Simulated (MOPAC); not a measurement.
**Run report: Si₂H₆O (charge +1), geometry relaxation**

- system: Si₂H₆O, charge +1, multiplicity 2
- method: PM6-D3, unrestricted, dispersion D3 (MOPAC 23.2.5)

The run did not end well. The geometry was optimised with PM6-D3.

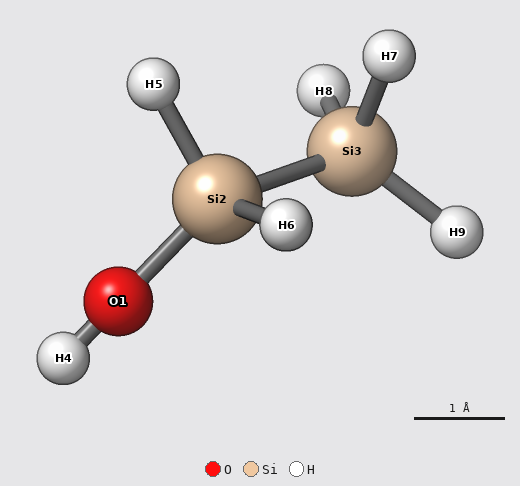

The structure as given in the input (ball-and-stick view, seen at a tilt; atoms are numbered from 1 in the order of the input).

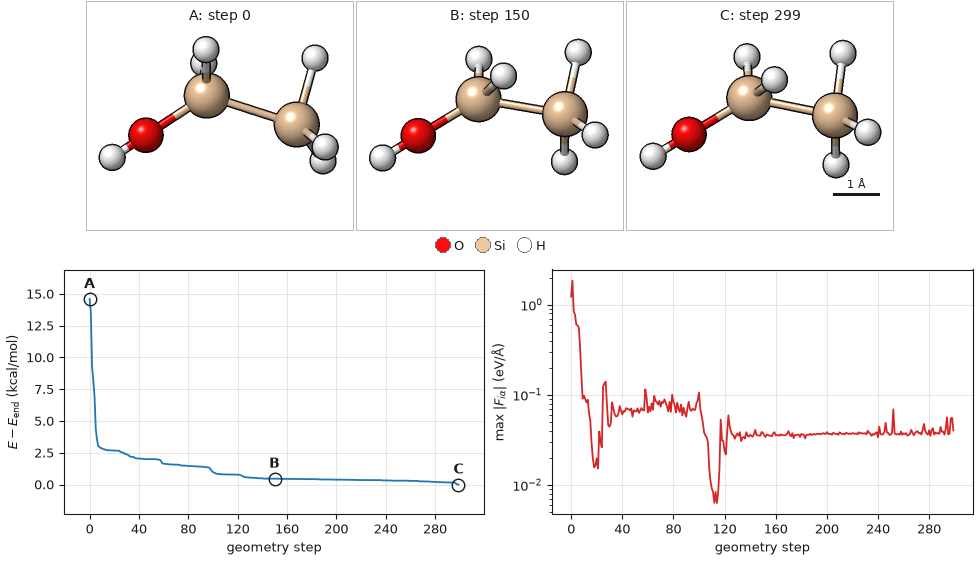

Frames of the relaxation (ball-and-stick view, seen on its broad side) above the curves, on which the letters mark them (steps are counted from 0).

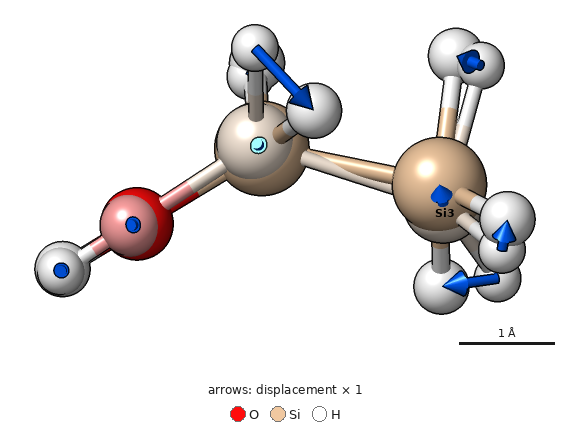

Start (faint) and end (solid) with the displacements as blue arrows, at true length (ball-and-stick view, seen on its broad side). The two geometries are laid on each other by the best rigid fit. The relaxation stopped without meeting its thresholds, so the last structure isn't shown to be converged. H6 moves most after the best rigid fit: 0.93 Å. By element the largest moves are H 0.93 Å, Si 0.27 Å, O 0.17 Å. Among the contacts that change: Si2–Si3 2.078 → 1.965 Å, Si2–H6 1.483 → 1.577 Å, O1–Si2 1.603 → 1.556 Å, O1–H4 0.892 → 0.928 Å. Among the angles that change: Si3–Si2–H6 101.9° → 61.7°, Si2–Si3–H8 121.0° → 90.5°, H5–Si2–H6 108.5° → 123.9°. Over 299 geometry steps the energy falls by 14.6 kcal/mol. The largest force component goes from 1.2 to 0.04 eV/Å. (Atoms are counted from 1 in the order of the input.)

These pictures come from the run below.

**The input (h6osi2.mop)**
```
DOUBLET UHF CYCLES=300 CHARGE=1 GNORM=0.05 DISP PM6-D3 AUX(PRECISION=6) THREADS=1
H6OSi2 optimise

O     -1.518180 1     1.067278 1    -0.923098 1
Si    -0.069775 1     0.695088 1    -0.347154 1
Si     0.509067 1    -0.988920 1     0.724177 1
H     -2.324726 1     1.273280 1    -1.243134 1
H      0.867921 1     0.663393 1    -1.496153 1
H      0.338410 1     1.791620 1     0.564737 1
H      1.914666 1    -0.397773 1     0.761215 1
H      0.583023 1    -2.334997 1     0.065836 1
H      0.050822 1    -1.199340 1     2.137198 1
```

Run as:
```bash
mopac h6osi2.mop
```

**What the program printed**
```
MOPAC v23.2.5
PM6-D3 CALCULATION RESULTS

 *  PM6-D3     - CORRECT DISPERSION USING D3 METHOD
 *  DOUBLET    - SPIN STATE DEFINED AS A DOUBLET
 *  UHF        - UNRESTRICTED HARTREE-FOCK CALCULATION
 *
 *
 *
 *                 CHARGE ON SYSTEM = +1
 *
 *
 *
 *  THREADS=1  - MULTI-THREADING NOT USED
 *  CYCLES=    - DO A MAXIMUM OF 300 STEPS
 *  GNORM      - EXIT WHEN GRADIENT NORM DROPS BELOW 0.050
 *  AUX        - OUTPUT AUXILIARY INFORMATION
 *  DISP       - PRINT DISPERSION AND HYDROGEN BOND ENERGIES
DOUBLET UHF CYCLES=300 CHARGE=1 GNORM=0.05 DISP PM6-D3 AUX(PRECISION=6) THREADS=1
 H6OSi2 optimise

   ATOM   CHEMICAL          X               Y               Z
  NUMBER   SYMBOL      (ANGSTROMS)     (ANGSTROMS)     (ANGSTROMS)

     1       O         -1.51818000  *   1.06727800  *  -0.92309800  *
     2      Si         -0.06977500  *   0.69508800  *  -0.34715400  *
     3      Si          0.50906700  *  -0.98892000  *   0.72417700  *
     4       H         -2.32472600  *   1.27328000  *  -1.24313400  *
     5       H          0.86792100  *   0.66339300  *  -1.49615300  *
     6       H          0.33841000  *   1.79162000  *   0.56473700  *
     7       H          1.91466600  *  -0.39777300  *   0.76121500  *
     8       H          0.58302300  *  -2.33499700  *   0.06583600  *
     9       H          0.05082200  *  -1.19934000  *   2.13719800  *

          CARTESIAN COORDINATES

    NO.       ATOM           X           Y           Z

     1         O         -1.5182      1.0673     -0.9231
     2        Si         -0.0698      0.6951     -0.3472
     3        Si          0.5091     -0.9889      0.7242
     4         H         -2.3247      1.2733     -1.2431
     5         H          0.8679      0.6634     -1.4962
     6         H          0.3384      1.7916      0.5647
     7         H          1.9147     -0.3978      0.7612
     8         H          0.5830     -2.3350      0.0658
     9         H          0.0508     -1.1993      2.1372

           Empirical Formula: H6 O Si2  =     9 atoms

      MOLECULAR POINT GROUP   :   Cs

 DOUBLET STATE CALCULATION

          UHF CALCULATION, NO. OF ALPHA ELECTRONS =   10
                           NO. OF BETA  ELECTRONS =    9

          Geometry optimization using EF

          DIAGONAL MATRIX USED AS START HESSIAN

 CYCLE:     1 TIME:   0.008 TIME LEFT:  2.00D  GRAD.:    70.013 HEAT:  127.4494
 CYCLE:     2 TIME:   0.008 TIME LEFT:  2.00D  GRAD.:    96.792 HEAT:  126.4218
 CYCLE:     3 TIME:   0.000 TIME LEFT:  2.00D  GRAD.:    35.923 HEAT:  122.1539
 CYCLE:     4 TIME:   0.000 TIME LEFT:  2.00D  GRAD.:    29.843 HEAT:  121.0403
 CYCLE:     5 TIME:   0.008 TIME LEFT:  2.00D  GRAD.:    25.621 HEAT:  119.7857
 CYCLE:     6 TIME:   0.000 TIME LEFT:  2.00D  GRAD.:    27.869 HEAT:  117.2322
 CYCLE:     7 TIME:   0.000 TIME LEFT:  2.00D  GRAD.:    28.671 HEAT:  116.4156
 CYCLE:     8 TIME:   0.008 TIME LEFT:  2.00D  GRAD.:    12.369 HEAT:  115.9142
 CYCLE:     9 TIME:   0.000 TIME LEFT:  2.00D  GRAD.:     6.980 HEAT:  115.8039
 CYCLE:    10 TIME:   0.000 TIME LEFT:  2.00D  GRAD.:     4.554 HEAT:  115.7466
[... 280 lines of further cycles ...]
 CYCLE:   291 TIME:   0.000 TIME LEFT:  2.00D  GRAD.:     2.106 HEAT:  113.0266
 CYCLE:   292 TIME:   0.000 TIME LEFT:  2.00D  GRAD.:     2.092 HEAT:  113.0275
 CYCLE:   293 TIME:   0.000 TIME LEFT:  2.00D  GRAD.:     2.100 HEAT:  113.0272
 CYCLE:   294 TIME:   0.008 TIME LEFT:  2.00D  GRAD.:     2.153 HEAT:  113.0275
 CYCLE:   295 TIME:   0.000 TIME LEFT:  2.00D  GRAD.:     2.857 HEAT:  113.0327
 CYCLE:   296 TIME:   0.000 TIME LEFT:  2.00D  GRAD.:     2.055 HEAT:  113.0277
 CYCLE:   297 TIME:   0.008 TIME LEFT:  2.00D  GRAD.:     2.083 HEAT:  113.0277
 CYCLE:   298 TIME:   0.000 TIME LEFT:  2.00D  GRAD.:     3.094 HEAT:  112.9453
 CYCLE:   299 TIME:   0.000 TIME LEFT:  2.00D  GRAD.:     2.962 HEAT:  112.8703
 CYCLE:   300 TIME:   0.008 TIME LEFT:  2.00D  GRAD.:     2.394 HEAT:  112.8644

          EXCESS NUMBER OF OPTIMIZATION CYCLES

          CURRENT VALUE OF GRADIENT NORM =    2.407572

          CURRENT VALUE OF GEOMETRY

 DOUBLET UHF CYCLES=300 CHARGE=1 GNORM=0.05 DISP PM6-D3 AUX(PRECISION=6) THREADS=1
 H6OSi2 optimise

  O    -1.44595289 +1   1.04704116 +1  -0.95215231 +1
 Si    -0.06198329 +1   0.56019207 +1  -0.43775233 +1
 Si     0.53213073 +1  -0.82279296 +1   0.82089016 +1
  H    -2.26926349 +1   1.33182698 +1  -1.27345187 +1
  H     0.97149485 +1   0.73848615 +1  -1.44688934 +1
  H     0.08872880 +1   0.94734607 +1   1.08359501 +1
  H     1.87933909 +1  -0.29223400 +1   0.37969627 +1
  H     0.05017423 +1  -1.90630696 +1  -0.10298696 +1
  H     0.25899622 +1  -1.10717024 +1   2.23322430 +1

 *                                                                            *
 *     Error and normal termination messages reported in this calculation     *
 *                                                                            *
 * EXCESS NUMBER OF OPTIMIZATION CYCLES                                       *
 * JOB ENDED NORMALLY                                                         *
 *                                                                            *

 TOTAL JOB TIME:             0.86 SECONDS

 == MOPAC DONE ==
```

**Trajectory as extended XYZ (Å, eV, eV/Å), 12 of the 300 frames kept, from step=0 to step=299**
```
9
Properties=species:S:1:pos:R:3:forces:R:3 step=0 energy=5.52673
O    -1.5182    1.0673   -0.9231    1.0389  -0.6161   0.6041
Si   -0.0698    0.6951   -0.3472   -0.3320   1.2215  -0.7541
Si    0.5091   -0.9889    0.7242    1.2309  -0.8615   0.7889
H    -2.3247    1.2733   -1.2431   -0.4730   0.1399  -0.1981
H     0.8679    0.6634   -1.4962   -0.0855  -0.6346   0.0417
H     0.3384    1.7916    0.5647   -0.1917  -0.4069   0.4576
H     1.9147   -0.3978    0.7612   -0.3774   0.2972  -0.2599
H     0.5830   -2.3350    0.0658   -0.3902   0.3986  -0.3978
H     0.0508   -1.1993    2.1372   -0.4199   0.4618  -0.2824
9
Properties=species:S:1:pos:R:3:forces:R:3 step=27 energy=5.00352
O    -1.4895    1.0360   -0.8999   -0.0994   0.0466  -0.0814
Si   -0.0674    0.6624   -0.3788    0.0475  -0.1300  -0.0256
Si    0.5668   -0.9102    0.7394   -0.0793   0.1224   0.1400
H    -2.3264    1.2651   -1.2293    0.0177  -0.0199   0.0270
H     0.8824    0.3916   -1.4661    0.0429   0.0236   0.0146
H     0.2586    1.3874    0.8785    0.0091   0.0273   0.0762
H     1.9388   -0.3045    0.6882    0.0189  -0.0235  -0.0431
H     0.3438   -2.0774   -0.1527   -0.0272  -0.0265  -0.0215
H    -0.0985   -0.9839    2.0655    0.0698  -0.0199  -0.0862
9
Properties=species:S:1:pos:R:3:forces:R:3 step=54 energy=4.98046
O    -1.4897    1.0427   -0.9108    0.0028  -0.0217  -0.0303
Si   -0.0691    0.6351   -0.4004   -0.0029  -0.0274  -0.0319
Si    0.5630   -0.8821    0.7613   -0.0098   0.0411   0.0457
H    -2.3306    1.2730   -1.2234    0.0084   0.0099  -0.0073
H     0.9212    0.4596   -1.4646    0.0158   0.0395  -0.0024
H     0.2355    1.2864    0.9256   -0.0145  -0.0668   0.0229
H     1.9539   -0.3292    0.6515    0.0035  -0.0063  -0.0299
H     0.2874   -2.0249   -0.1640   -0.0395   0.0398   0.0002
H    -0.0389   -1.0177    2.1009    0.0361  -0.0082   0.0331
9
Properties=species:S:1:pos:R:3:forces:R:3 step=82 energy=4.95697
O    -1.4914    1.0557   -0.9175    0.0357  -0.0387  -0.0321
Si   -0.0798    0.5958   -0.4265   -0.0020  -0.0118  -0.0225
Si    0.5686   -0.8510    0.7851   -0.0239   0.0638   0.0500
H    -2.3266    1.3144   -1.2223   -0.0025   0.0101  -0.0077
H     0.9377    0.5146   -1.4703    0.0219   0.0445   0.0030
H     0.2217    1.1596    0.9614   -0.0202  -0.0631   0.0297
H     1.9736   -0.3436    0.6477   -0.0185  -0.0141  -0.0540
H     0.2570   -1.9579   -0.1811   -0.0386   0.0215   0.0063
H    -0.0007   -1.0489    2.1290    0.0480  -0.0122   0.0274
9
Properties=species:S:1:pos:R:3:forces:R:3 step=109 energy=4.92889
O    -1.4805    1.0508   -0.9575    0.0003   0.0033   0.0010
Si   -0.1118    0.5101   -0.4442    0.0027   0.0111   0.0087
Si    0.5715   -0.7676    0.8437   -0.0102  -0.0046  -0.0090
H    -2.2932    1.3657   -1.2764   -0.0003  -0.0076  -0.0013
H     1.0007    0.6269   -1.3816    0.0003  -0.0002  -0.0050
H     0.2423    0.9911    1.0403   -0.0003  -0.0034   0.0012
H     1.9895   -0.4274    0.5206   -0.0040  -0.0079   0.0026
H     0.0625   -1.6803   -0.2759    0.0070   0.0024   0.0005
H     0.1707   -1.2061    2.1813    0.0048   0.0068   0.0013
9
Properties=species:S:1:pos:R:3:forces:R:3 step=136 energy=4.91610
O    -1.4745    1.0379   -0.9439    0.0249   0.0043  -0.0093
Si   -0.0735    0.5655   -0.4428    0.0111  -0.0054   0.0087
Si    0.5525   -0.8094    0.8194   -0.0166  -0.0103  -0.0023
H    -2.3067    1.3056   -1.2548    0.0174   0.0005  -0.0055
H     0.9919    0.6858   -1.4287   -0.0009   0.0251  -0.0030
H     0.1923    1.0046    1.0432   -0.0283  -0.0126   0.0124
H     1.9609   -0.4019    0.5007   -0.0205   0.0200  -0.0328
H     0.0599   -1.8290   -0.1824   -0.0158  -0.0251   0.0216
H     0.1486   -1.1157    2.1970    0.0286   0.0036   0.0101
9
Properties=species:S:1:pos:R:3:forces:R:3 step=163 energy=4.91348
O    -1.4683    1.0500   -0.9424    0.0201  -0.0032  -0.0140
Si   -0.0744    0.5630   -0.4411    0.0101  -0.0026   0.0050
Si    0.5503   -0.8190    0.8150   -0.0090  -0.0039   0.0076
H    -2.2972    1.3302   -1.2505    0.0098  -0.0037  -0.0132
H     0.9778    0.6637   -1.4432    0.0036   0.0325   0.0019
H     0.1574    1.0020    1.0447   -0.0210  -0.0147   0.0137
H     1.9421   -0.3514    0.4912   -0.0166   0.0090  -0.0352
H     0.1036   -1.8792   -0.1602   -0.0283  -0.0081   0.0220
H     0.1549   -1.1001    2.2010    0.0313  -0.0054   0.0123
9
Properties=species:S:1:pos:R:3:forces:R:3 step=190 energy=4.91161
O    -1.4681    1.0443   -0.9439    0.0178   0.0027  -0.0121
Si   -0.0716    0.5651   -0.4417    0.0132  -0.0042   0.0001
Si    0.5487   -0.8170    0.8164   -0.0104  -0.0095   0.0079
H    -2.2990    1.3181   -1.2529    0.0139  -0.0004  -0.0114
H     0.9837    0.6881   -1.4379    0.0006   0.0265   0.0026
H     0.1617    0.9971    1.0484   -0.0230  -0.0142   0.0151
H     1.9433   -0.3667    0.4818   -0.0190   0.0154  -0.0368
H     0.0780   -1.8680   -0.1584   -0.0229  -0.0121   0.0220
H     0.1632   -1.1021    2.2041    0.0297  -0.0041   0.0126
9
Properties=species:S:1:pos:R:3:forces:R:3 step=217 energy=4.90988
O    -1.4659    1.0465   -0.9449    0.0179  -0.0029  -0.0116
Si   -0.0714    0.5636   -0.4417    0.0142  -0.0006   0.0023
Si    0.5476   -0.8182    0.8167   -0.0108  -0.0085   0.0090
H    -2.2959    1.3226   -1.2541    0.0135  -0.0001  -0.0127
H     0.9821    0.6916   -1.4389    0.0014   0.0277   0.0015
H     0.1515    0.9913    1.0518   -0.0225  -0.0137   0.0158
H     1.9370   -0.3563    0.4721   -0.0183   0.0140  -0.0368
H     0.0798   -1.8758   -0.1510   -0.0258  -0.0117   0.0208
H     0.1724   -1.1014    2.2076    0.0303  -0.0042   0.0118
9
Properties=species:S:1:pos:R:3:forces:R:3 step=245 energy=4.90770
O    -1.4642    1.0424   -0.9454    0.0210  -0.0020  -0.0108
Si   -0.0677    0.5661   -0.4420    0.0075  -0.0015   0.0014
Si    0.5445   -0.8185    0.8170   -0.0119  -0.0098   0.0050
H    -2.2954    1.3147   -1.2551    0.0145  -0.0017  -0.0125
H     0.9854    0.7094   -1.4368    0.0031   0.0274  -0.0026
H     0.1493    0.9857    1.0559   -0.0254  -0.0100   0.0195
H     1.9314   -0.3589    0.4590   -0.0115   0.0177  -0.0385
H     0.0649   -1.8754   -0.1452   -0.0259  -0.0127   0.0235
H     0.1817   -1.0991    2.2113    0.0286  -0.0075   0.0149
9
Properties=species:S:1:pos:R:3:forces:R:3 step=272 energy=4.90465
O    -1.4601    1.0460   -0.9476    0.0208  -0.0002  -0.0124
Si   -0.0681    0.5638   -0.4404    0.0138  -0.0037   0.0024
Si    0.5432   -0.8204    0.8177   -0.0142  -0.0079   0.0073
H    -2.2883    1.3234   -1.2608    0.0117  -0.0026  -0.0110
H     0.9796    0.7114   -1.4403    0.0043   0.0290   0.0030
H     0.1320    0.9777    1.0624   -0.0219  -0.0169   0.0143
H     1.9208   -0.3398    0.4419   -0.0209   0.0141  -0.0374
H     0.0667   -1.8870   -0.1334   -0.0257  -0.0098   0.0208
H     0.1991   -1.1016    2.2166    0.0321  -0.0021   0.0130
9
Properties=species:S:1:pos:R:3:forces:R:3 step=299 energy=4.89427
O    -1.4493    1.0391   -0.9513    0.0300   0.0125  -0.0149
Si   -0.0586    0.5667   -0.4385    0.0178  -0.0196   0.0034
Si    0.5318   -0.8220    0.8199   -0.0145  -0.0074   0.0075
H    -2.2759    1.3137   -1.2710    0.0030  -0.0067  -0.0103
H     0.9794    0.7549   -1.4406    0.0063   0.0368   0.0037
H     0.1053    0.9544    1.0813   -0.0267  -0.0268   0.0120
H     1.8888   -0.3176    0.3850   -0.0243   0.0163  -0.0403
H     0.0299   -1.8952   -0.1072   -0.0262  -0.0073   0.0280
H     0.2491   -1.1049    2.2315    0.0345   0.0021   0.0109
```

**Outcome**

```json
{"quantity": "outcome", "value": "not converged"}
{"quantity": "basis functions", "value": "28"}
{"quantity": "hardware", "value": "1 thread of Intel Xeon (Granite Rapids), 16 GiB of memory available, shared host"}
{"quantity": "wall time", "value": "0.88 s"}
{"quantity": "peak memory", "value": "0.07 GiB"}
```

**Diagnosis**

The run did not converge. Its last values are not results. Notes on the run: EXCESS NUMBER OF OPTIMIZATION CYCLES.
